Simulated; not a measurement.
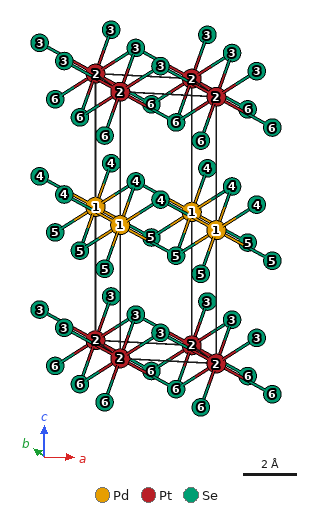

Crystalline PdPtSe$_{4}$ (a generated structure, set up in P-3m1), before the relaxation. The picture is a ball-and-stick view of the cell of the calculation, seen slightly off an axis.

Theory: DFT PBE, scalar-relativistic, plane waves, PAW.

Input file:
```yaml
crystal:
  lattice:
    - [3.7932062898, -2.89e-08, 0.0]
    - [-1.8966031199, 3.2850130232, 0.0]
    - [0.0, 0.0, 10.3054044]
  atoms:
    - { symbol: Pd, position: [0.0, 0.0, 0.5] }
    - { symbol: Pt, position: [0.0, 0.0, 0.0] }
    - { symbol: Se, position: [0.3333333333, 0.6666666667, 0.125177] }
    - { symbol: Se, position: [0.3333333333, 0.6666666667, 0.624697] }
    - { symbol: Se, position: [0.6666666667, 0.3333333333, 0.375303] }
    - { symbol: Se, position: [0.6666666667, 0.3333333333, 0.874823] }
basis:
  ecutwfc: 420
kpoints:
  mp_grid: { grid: [12, 12, 4] }
hamiltonian:
  xc: pbe
scf:
  occupations: { method: fermi_dirac, width: 0.15 }
output:
  forces: true
  stress: true
  eigenvalues: true
relax:
  adjacent_minimum: "off"
  f_tol: 0.001
  max_steps: 60
  cell: { stress_tol: 0.01 }
```

Command:
```bash
dft run input.yaml --threads 4 --pin off --max-ram 8192MiB --backend cpu --events-out ev --progress --plain --runs-dir out
```

**Predict the outcome.**

The energy falls by 0.1 meV per atom in 4 accepted moves (5 points after the start). The largest force component goes from 0.031 to 0.00063 eV/Å. The pressure goes from 0.07 to 0.00 GPa. The SCF was repeated once at an unchanged geometry on a basis and grid sized afresh for the cell, which shifted the energy by less than 0.05 meV per atom at most. The largest moves relative to the cell, 0.013 Å, are those of Se4 and Se5. Se4 goes along +c. Pt and Pd stay in place. Cell: a = b 3.793 → 3.796 Å (+0.1 %), c 10.305 → 10.220 Å (−0.8 %). Volume −0.7 %. The space group stays P-3m1 (No. 164). Cost: 27 s on 4 threads of Intel(R) Xeon(R) 6975P-C (Granite Rapids) (shared host), peak memory 0.83 GiB.

History of the run:

| step | E − E(0), meV/atom | largest force component, eV/Å | pressure, GPa | volume, Å³/atom | note |
| --- | --- | --- | --- | --- | --- |
| 0 | 0.00 | 0.0314 | 0.07 | 21.402 |  |
| 1 | -0.06 | 0.0336 | -0.01 | 21.259 |  |
| 2 | -0.12 | 0.0065 | -0.02 | 21.298 |  |
| 3 | -0.14 | 0.0022 | 0.01 | 21.274 |  |
| 4 | -0.15 | 0.0006 | 0.00 | 21.254 |  |
| 5 | -0.12 | 0.0006 | 0.00 | 21.254 | same geometry, new basis |

The structure at the end:

```
Pd Pt Se
1.0
     3.79579    0.00000    0.00000
    -1.89789    3.28725    0.00000
     0.00000    0.00000   10.21994
Pd Pt Se
1 1 4
Direct
  0.00000 0.00000 0.50000
  0.00000 0.00000 0.00000
  0.33333 0.66667 0.12631
  0.33333 0.66667 0.62592
  0.66667 0.33333 0.37408
  0.66667 0.33333 0.87369
```

Limits of the set-up: layers or molecules are held without a dispersion correction, so their spacing is unreliable.
